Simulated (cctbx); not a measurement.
# What bonding does to the structure factors of VSe₂

VSe₂ (space group P3̄m1, No. 164); a = 3.346 Å and c = 6.816 Å. Static structure factors of the conventional cell, from a density by PBE in GPAW (a 450 eV cutoff and 7 × 7 × 3 k-points), are set against those of free spherical atoms at the same places. The geometry is the one relaxed with PBE. The run is spin-polarised and started ferromagnetic. The right panel gives the relative changes of the structure factors for X-rays and for electrons, without the weakest reflections.

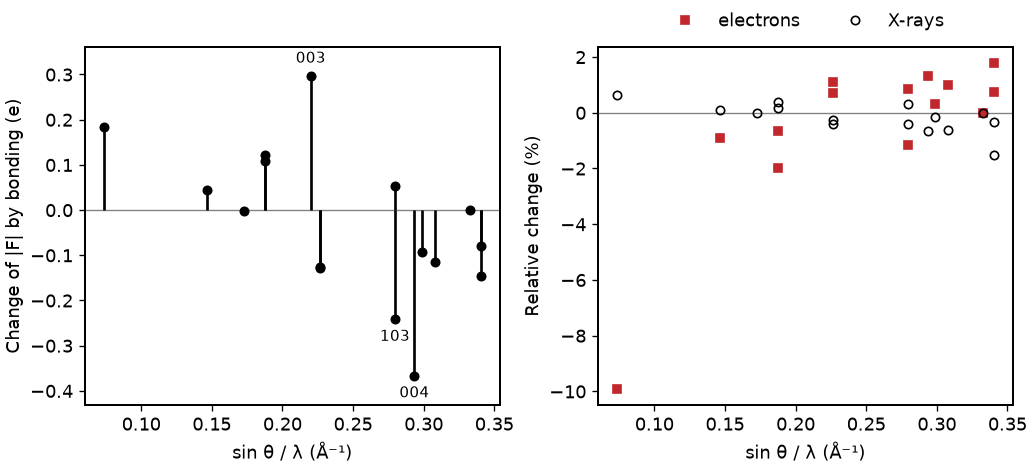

Among the reflections shown the largest change is on 004: |F| goes from 56.44 to 56.07 e, a change of −0.7 %. Electrons feel the nuclei and the electrons together, and at low angles the two nearly cancel, so the same change of density weighs more: for electrons the structure factor of 001 changes by −9.9 %, for X-rays by 0.6 %.

| reflection | d (Å) | free atoms (e) | crystal (e) | change (e) |
| --- | --- | --- | --- | --- |
| 001 | 6.816 | 28.81 | 28.99 | 0.183 |
| 002 | 3.408 | 38.43 | 38.48 | 0.044 |
| 100 | 2.897 | 10.32 | 10.31 | −0.002 |
| 101 | 2.667 | 33.09 | 33.21 | 0.122 |
| 1 0 −1 | 2.667 | 61.59 | 61.70 | 0.109 |
| 003 | 2.272 | 1.05 | 1.34 | 0.296 |
| 102 | 2.207 | 31.32 | 31.19 | −0.129 |
| 1 0 −2 | 2.207 | 51.37 | 51.24 | −0.127 |

Unless a measurement is named, the values are calculated.

Measured cost of this study's runs, whether or not they are used above (VSe2), on shared hosts:

| program | run | level | atoms | k-mesh | cutoff | hardware | wall time |
| --- | --- | --- | --- | --- | --- | --- | --- |
| GPAW | SCF and density | PBE, spin-polarised | 3 | 7×7×3 | 450 eV | 4 MPI ranks of Arm Neoverse V2 | 10 s |
| cctbx | structure factors | – | – | – | – | 1 thread of Arm Neoverse V2 | 0.21 s |

Each time is that of one step. Some steps read the files of earlier runs, which need not all be listed here.
